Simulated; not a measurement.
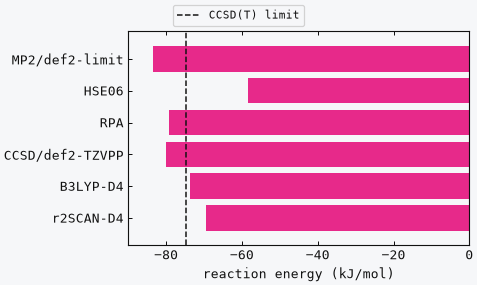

Electronic reaction energy of GaSiH₄F ([F][GaH][SiH3]) + CH₄OZn (O[CH2][ZnH]) → CH₆OSiZn ([SiH3]O[CH2][ZnH]) + GaH₂F ([F][GaH2]) (SMILES in brackets) at several levels (functionals in def2-TZVPP unless a basis is named), isolated molecules at PBE0-D4 triple-zeta geometries, minima by their frequencies, no zero-point or thermal terms. The line is frozen-core CCSD(T) at the basis limit (MP2 extrapolated from triple and quadruple zeta, plus CCSD(T) less MP2 in a smaller set). Choice of cores on heavy atoms: Zn/Cu 3s3p. RPA holds a correlation term that converges slowly with the basis, so part of the distance to the limit is basis error. No dispersion term is added to HSE06. The distance of CCSD/def2-TZVPP to the limit includes basis error.

Q: What do zero-point energy and temperature add?

A: Zero-point change −6.8 kJ/mol; at 298.15 K and 1 bar the CCSD(T) limit plus thermal terms gives an enthalpy of reaction of −83.0 and a free energy of −75.3 kJ/mol (harmonic PBE0-D4 modes, ideal gas).

Q: Give the values.

A:
```csv
level,kJ/mol,less CCSD(T) limit
MP2/def2-limit,−83.4,−8.5
HSE06,−58.3,16.5
RPA,−79.2,−4.4
CCSD/def2-TZVPP,−80.0,−5.2
B3LYP-D4,−73.6,1.2
r2SCAN-D4,−69.4,5.4
CCSD(T) limit,−74.8,0.0
```

Known limits of this run: no scalar relativity up to krypton; outer-core shells are correlated without core-valence functions, which makes the correlated values less sure; one conformer of each flexible molecule.
